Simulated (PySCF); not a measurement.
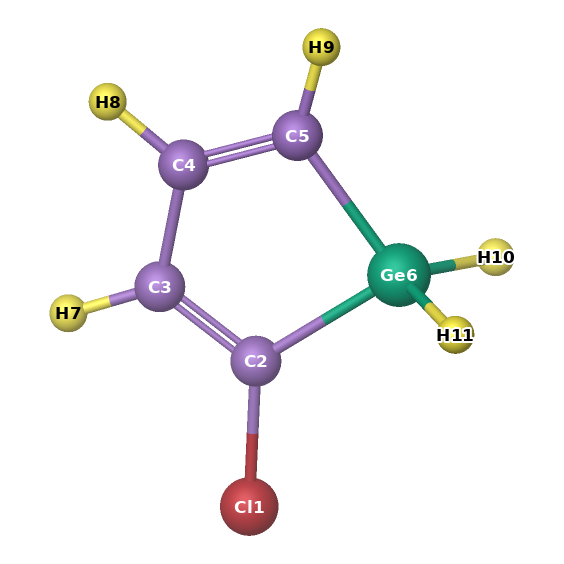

The computed structure is the end point of a PBE0-D3(BJ)/def2-SVP optimisation. No frequency run is at hand to confirm it as a minimum. Properties computed with delta-SCF UKS HF, pcX-2 on the ionised atom, pcseg-1 elsewhere, spin-free X2C (PySCF 2.14.0).

Give the core-electron binding energies (to vacuum; p and d levels without spin–orbit splitting) of Cl1 1s, Cl1 2p, C2 1s, C3 1s, C4 1s, C5 1s.

```json
{"atom": "Cl1", "level": "1s", "binding energy (eV)": "2829.7"}
{"atom": "Cl1", "level": "2p", "binding energy (eV)": "206.1"}
{"atom": "C2", "level": "1s", "binding energy (eV)": "290.5"}
{"atom": "C3", "level": "1s", "binding energy (eV)": "290.3"}
{"atom": "C4", "level": "1s", "binding energy (eV)": "290.4"}
{"atom": "C5", "level": "1s", "binding energy (eV)": "289.4"}
```

Time and hardware: the PySCF run behind this (11 atoms in its input) needed 54 s of wall time on one thread of Arm Neoverse V2, with a peak memory of 0.62 GiB. The host was shared with other jobs.
